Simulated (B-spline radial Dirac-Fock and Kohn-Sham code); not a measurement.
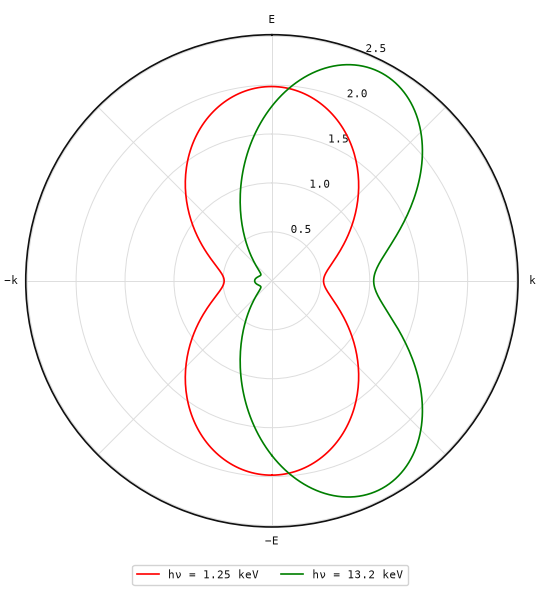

Angular distribution of photoelectrons from O7 (5f7/2) in the plane of the polarisation E (up) and the photon direction k (right), relative to an isotropic one. Species: neutral Lr. Method: a Dirac–Hartree–Slater potential; 1 + βP₂(cos θ) + (δ + γ cos²θ) sin θ cos φ with E1 and E1–E2 terms (computed with a B-spline radial code). Open shells are averaged over j.

What are β, γ and δ at 13.2 keV?

Answer. β = 0.784, γ = 1.839, δ = 0.432.

Is the pattern at 13.2 keV symmetric between forward and backward?

Answer. No: 45° forward of E it is 9.0 times the value 45° backward, from the non-dipole terms.
